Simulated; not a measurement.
**BH₃O₂Si: density, localisation and related maps**

```xyz
7

B    -0.9178    1.1351   -0.2757
Si    0.6535    0.0262   -0.0398
O     1.2432   -0.3680    1.4908
O     0.7980   -1.3662   -0.9616
H    -1.0927    2.1797   -0.8739
H     1.0487    0.2714    2.1997
H     0.7429   -2.1937   -0.4453
```

Level of theory: RKS revPBE-D4/def2-SVP.

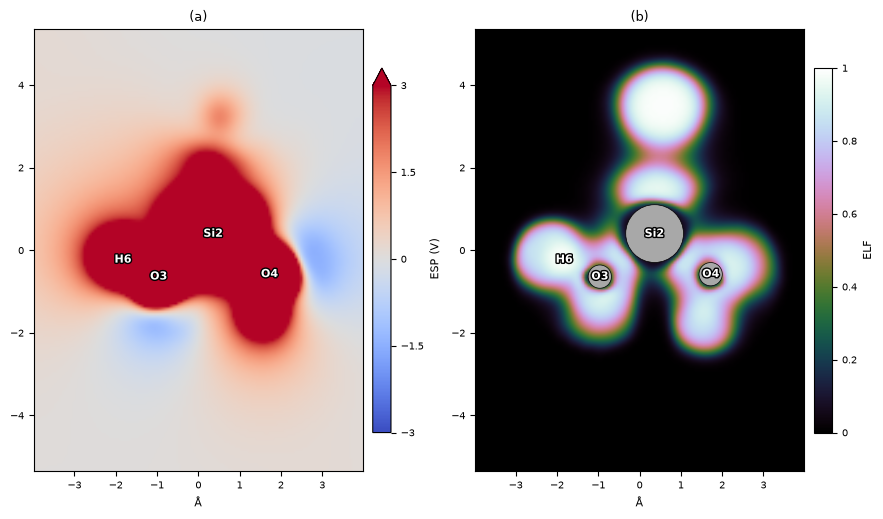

Figure 1. (a) electrostatic potential; (b) ELF on the plane of atoms O3, Si2 and O4. Grey discs cover the atomic cores in the ELF map.

Describe what can be read from this map.

Answer.
- The section cuts through Si, O and H sites.
- Si–O (1.68 Å): the ELF peaks at about 0.85 between the atoms: a polar covalent bond.
- O–H (0.97 Å): the ELF climbs to about 1 towards the hydrogen, as it does in any bond to H; an ordinary covalent bond to hydrogen.
- The ELF also peaks beside O3 and O4, away from the bonds: lone-pair regions.
- In this plane, outside the dense part of the molecule, the potential is most negative (−1.5 V) near O4.

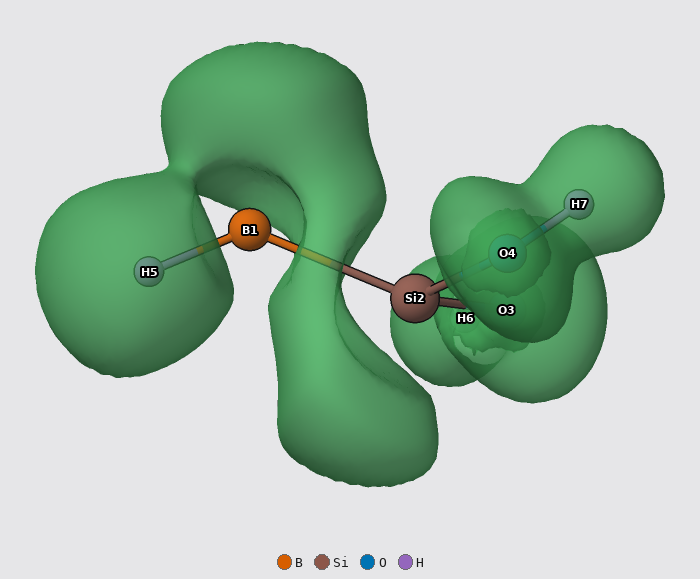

Figure 2. Isosurface of the electron localisation function at 0.75 (green), seen from one side. Only the valence region is drawn (cores and ρ < 0.01 e/Å³ removed).

Describe the localisation domains.

Answer. The ELF exceeds this value in one joined region spread over several atoms (B, H, Si), in which their bonds and any lone pairs are merged and two joined regions spread over several atoms (H, O), in which their bonds and any lone pairs are merged. Along the contacts the grid gives the following. Si–B (1.94 Å): the ELF peaks at about 0.95 between the atoms (a shared electron pair).

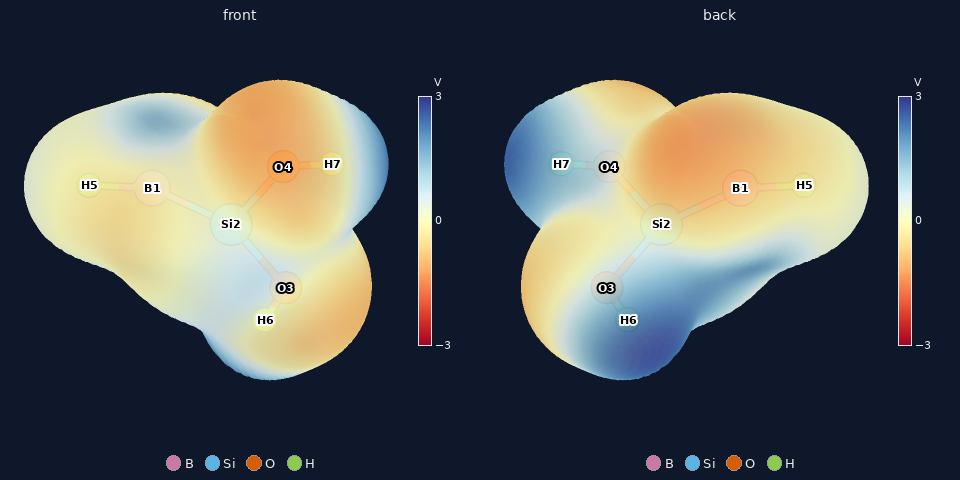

Figure 3. The molecular electrostatic potential painted on the density surface at 0.002 e/bohr³, seen from the front and from behind; the colour scale runs from red (negative) to blue (positive).

Which sites attract a positive test charge, and which a negative one?

Answer. A positive charge is drawn to the negative regions and a negative charge to the positive ones. The most negative region (about −1.3 V) lies over H5, the most positive (about +2.7 V) over H6.

The revPBE-D4/def2-SVP relaxation behind this (7 atoms in its input) needed 71 s of wall time on one thread of Arm Neoverse N1, with a peak memory of 0.15 GiB. Launch command: `dft run input.yaml --threads 1 --pin off --max-ram 2048MiB --backend cpu --events-out ev --progress --plain --runs-dir out`. The host was shared, and the program was a development build.
